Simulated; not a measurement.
H5C2Cl: several calculations on one system

Part 1: Relaxation

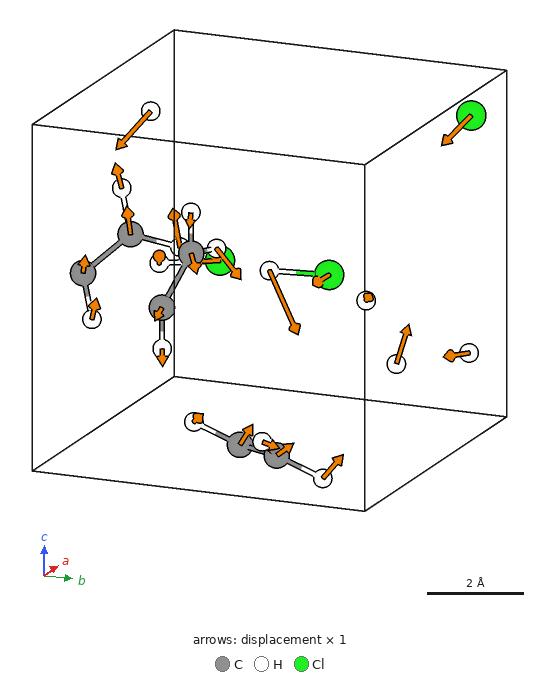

A relaxation of an amorphous cell of composition H$_{5}$C$_{2}$Cl. The starting structure is drawn; orange arrows show the displacements, at their true length.

A ball-and-stick model of the cell of the calculation (origin shifted), seen from a free direction.

The cell holds 3 C2H4 + 3 HCl. The run prepares the start of a later molecular dynamics calculation, from a guessed geometry.

The calculation used DFT PBE-D3(BJ), scalar-relativistic, plane waves, PAW. Settings: plane-wave cutoff 420 eV; k-point mesh 1 × 1 × 1; occupations fermi dirac; smearing width 0.02 eV; no spin polarisation; atoms relaxed in a fixed cell; force threshold 0.3 eV/Å; at most 15 steps.

**Which element moves most?**

Hydrogen: up to 1.84 Å, against 0.99 Å for chlorine.

**What happened in the run?**

The energy falls by 35.7 meV per atom in 14 accepted moves (15 points after the start). Largest force component: 0.83 eV/Å at the start, 0.17 eV/Å at the end. 1 step only repeated the SCF at the same geometry. The forces were under the threshold at step 8 (counted from 0), but the run went on from there. An H atom moves most: 1.84 Å along [−1 1 −1]. By element the largest moves are H 1.84 Å, Cl 0.99 Å, C 0.72 Å. The lattice vectors keep their values. Among the contacts that change: Cl–H 1.280 → 1.318 Å, C–H 1.085 → 1.095 Å. Cost: 38 s on 1 thread of Arm Neoverse V1, on a shared host, peak memory 0.41 GiB.

Limits of the set-up: the program's low-accuracy preset was used; the periodic images lie only 7.6 Å apart, so the values are limited by the cell's size.

Part 2: Dynamics

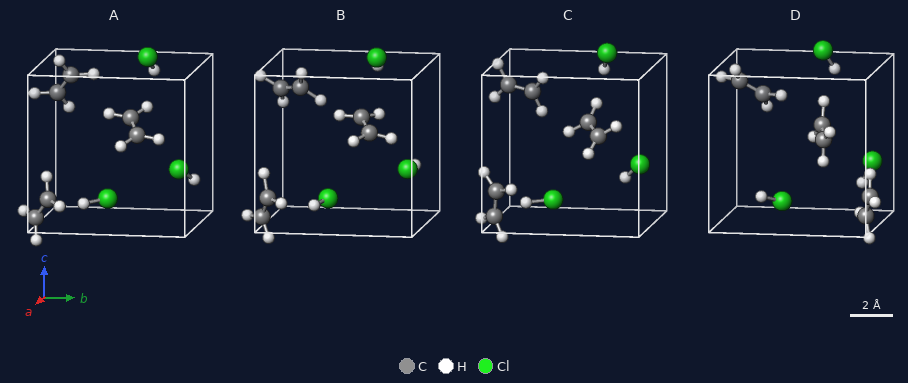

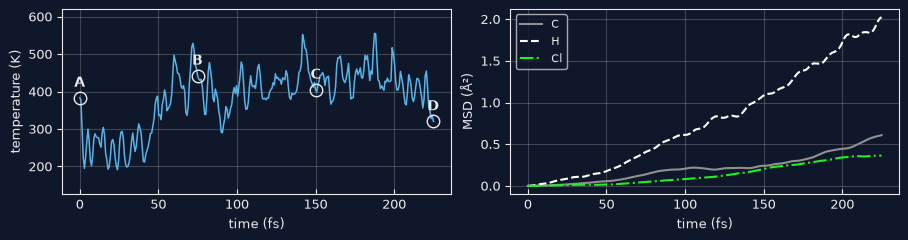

First-principles dynamics of a periodic cell with 3 C2H4 + 3 HCl at 0.732 g/cm³, 225 fs long. Frames (A at 0 fs, B at 75 fs, C at 150 fs, D at 225 fs) and the history of the run. A ball-and-stick model of the simulation cell, seen slightly off an axis. Atoms that leave the cell re-enter on the other side.

The calculation used DFT PBE-D3(BJ), scalar-relativistic, plane waves, PAW. Run with plane-wave cutoff 420 eV; k-point mesh 1 × 1 × 1; Fermi-Dirac smearing 0.02 eV; low-accuracy preset; Langevin thermostat (NVT); set temperature 400 K; time step 0.75 fs; friction 0.02 per fs.

Question: What happens in this trajectory?

Answer: In the second half of the run the atoms are, in the root-mean-square, this far from where they began (common drift taken out): H 1.14 Å, C 0.58 Å, Cl 0.50 Å. The heavy atoms stay within a fraction of a molecule's size of their starting places, while the hydrogen atoms travel further, as molecules turn; so short a run doesn't tell a liquid from a solid. Over the second half the temperature averages 429 K (spread ±43 K). The potential energy in the second half lies on average 39.5 meV per atom above the first frame.

Limits of the set-up: the program's low-accuracy preset was used; the periodic images lie only 7.6 Å apart, so the values are limited by the cell's size.

Part 3: Dynamics

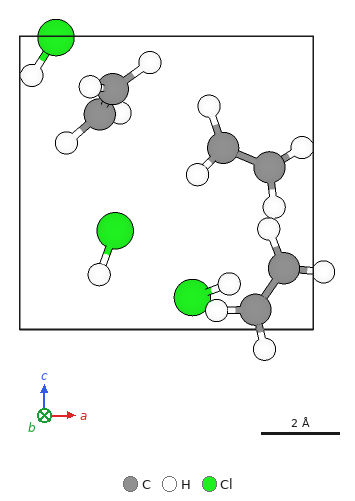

Starting frame of a dynamics run of a periodic cell with 3 C2H4 + 3 HCl at 0.732 g/cm³. It starts from the last geometry of an earlier run, with fresh velocities. Style: ball-and-stick. Shown: the simulation cell, along the b axis.

All numbers below come from DFT PBE-D3(BJ), scalar-relativistic, plane waves, PAW.

Input file:
```yaml
accuracy: low
crystal:
  lattice:
    - [7.599561, 0.0, 0.0]
    - [0.0, 7.599561, 0.0]
    - [0.0, 0.0, 7.599561]
  atoms:
    - { symbol: C, position: [0.8966741, 0.02649536, 0.20470895] }
    - { symbol: C, position: [0.79931072, -0.01687809, 0.06339258] }
    - { symbol: H, position: [0.84469202, 0.01819495, 0.33874442] }
    - { symbol: H, position: [1.0315633, 0.08187667, 0.19235913] }
    - { symbol: H, position: [0.66707984, -0.07718757, 0.06059934] }
    - { symbol: H, position: [0.83027887, 0.01079514, -0.07148685] }
    - { symbol: C, position: [0.2685594, 0.23308934, 0.72946865] }
    - { symbol: C, position: [0.31299979, 0.09107357, 0.81554712] }
    - { symbol: H, position: [0.15486401, 0.23888664, 0.63195637] }
    - { symbol: H, position: [0.33787494, 0.36199044, 0.73411639] }
    - { symbol: H, position: [0.23613068, -0.03620965, 0.82356265] }
    - { symbol: H, position: [0.43957057, 0.08710839, 0.90587165] }
    - { symbol: C, position: [0.84703803, 0.72164938, 0.54877324] }
    - { symbol: C, position: [0.68923748, 0.68448016, 0.6151346] }
    - { symbol: H, position: [0.95818222, 0.78103861, 0.61614579] }
    - { symbol: H, position: [0.86319999, 0.72231369, 0.41290201] }
    - { symbol: H, position: [0.64123418, 0.68723865, 0.75734398] }
    - { symbol: H, position: [0.60195282, 0.61437362, 0.52367389] }
    - { symbol: Cl, position: [0.32119097, 0.93941545, 0.33246457] }
    - { symbol: H, position: [0.26662166, 0.86469758, 0.18287349] }
    - { symbol: Cl, position: [0.11934935, 0.5888702, 0.99127416] }
    - { symbol: H, position: [0.03710439, 0.64837006, 0.86218043] }
    - { symbol: Cl, position: [0.58446359, 0.41096904, 0.10491124] }
    - { symbol: H, position: [0.71006007, 0.30091365, 0.15131267] }
basis:
  ecutwfc: 420.0
kpoints:
  mp_grid: { grid: [1, 1, 1] }
hamiltonian:
  xc: pbe
  dispersion: d3bj
scf:
  occupations: { method: fermi_dirac, width: 0.02 }
  lower_state_search: "off"
md:
  timestep: 0.5
  n_steps: 400
  ensemble: npt_langevin
  temperature: 400.0
  initial_velocities: maxwell_boltzmann
  seed: 936134
  friction: 0.01
  pressure: 1.0
  fix_cell: [shape]
```

Run as
```bash
dft run input.yaml --threads 1 --pin off --max-ram 3072MiB --backend cpu --events-out ev --progress --plain --runs-dir out
```

**What does the trajectory do?**

The mean temperature in the second half is 461 K (standard deviation 47 K). The potential energy in the second half lies on average 10.1 meV per atom above the first frame. The mean pressure there is 1.1 GPa. The volume ends −19.0 % from the start. In the second half of the run the atoms are, in the root-mean-square, this far from where they began (common drift taken out): H 1.04 Å, Cl 0.70 Å, C 0.55 Å. The heavy atoms stay within a fraction of a molecule's size of their starting places; so short a run doesn't tell a liquid from a solid.

Along the run (each row but the first and the last is the mean over the interval that it begins):

```
time (fs)  potential energy (meV/atom)  T (K)  p (GPa)
      0.0                          0.0    383     -0.6
     25.0                         -0.7    404      0.3
     50.0                         13.0    398      0.8
     75.0                          9.3    489      1.1
    100.0                         11.6    468      1.4
    125.0                         15.4    432      1.2
    150.0                         10.5    453      1.0
    175.0                          3.3    489      0.9
    200.0                         -2.1    538      0.2
```

The paths of the atoms:

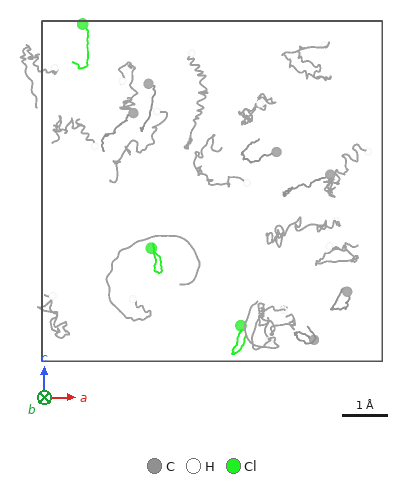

Limits of the set-up: the program's low-accuracy preset was used; the periodic images lie only 7.6 Å apart, so the values are limited by the cell's size.

The run took 13 min on 1 thread of Arm Neoverse V1 (shared host), peak memory 0.45 GiB.
